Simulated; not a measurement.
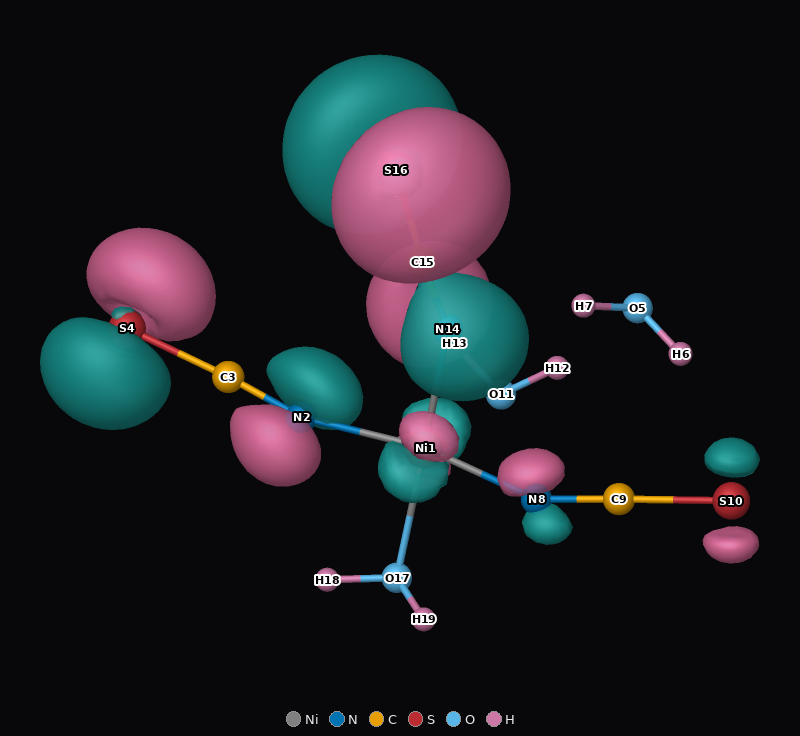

Figure. C3H2N3NiOS3···H2O···H2O (charge −1). The HOMO−1 at ±0.08 Å⁻³ᐟ² (teal and pink are the two phases), seen at a tilt.

Geometry: r2SCAN-D4/def2-SVP.

Theory: RKS PBE0-D4/def2-TZVP.

```csv
atom,x (Å),y (Å),z (Å)
Ni,0.3551,-0.4880,0.5535
N,-0.5411,-0.5244,2.1606
C,-1.2038,-0.2623,3.1169
S,-2.0793,0.0075,4.4407
O,-0.6780,1.1360,-2.4746
H,0.0975,0.8569,-2.9890
H,-0.2826,1.4221,-1.6272
N,1.5561,-0.6099,-0.8586
C,1.9774,-0.3597,-1.9428
S,2.5537,-0.0491,-3.4198
O,-1.6988,-0.8790,-0.8604
H,-1.3801,-0.2577,-1.5559
H,-2.0745,-0.2720,-0.2070
N,0.1324,1.3179,0.3461
C,0.1739,2.4264,0.7953
S,0.2017,3.9511,1.2939
O,0.6730,-2.4138,0.8368
H,0.6137,-2.4743,1.8056
H,1.6038,-2.5276,0.5860
```

Where does this orbital lie, and at what energy?

Answer. It lies mainly on S16 (about 50 %), N14 (about 15 %), S4 (about 10 %) and C15 (about 5 %); largely a combination of lone pairs on S16, N14 and S4. Its energy is −3.44 eV.

Timing: the PBE0-D4/def2-TZVP single point behind this (19 atoms in its input) took 7 s of wall time on one NVIDIA H100 GPU, with 2 threads of AMD EPYC 7R13. The host and GPU were shared, so the time is rough. The program was a development build.
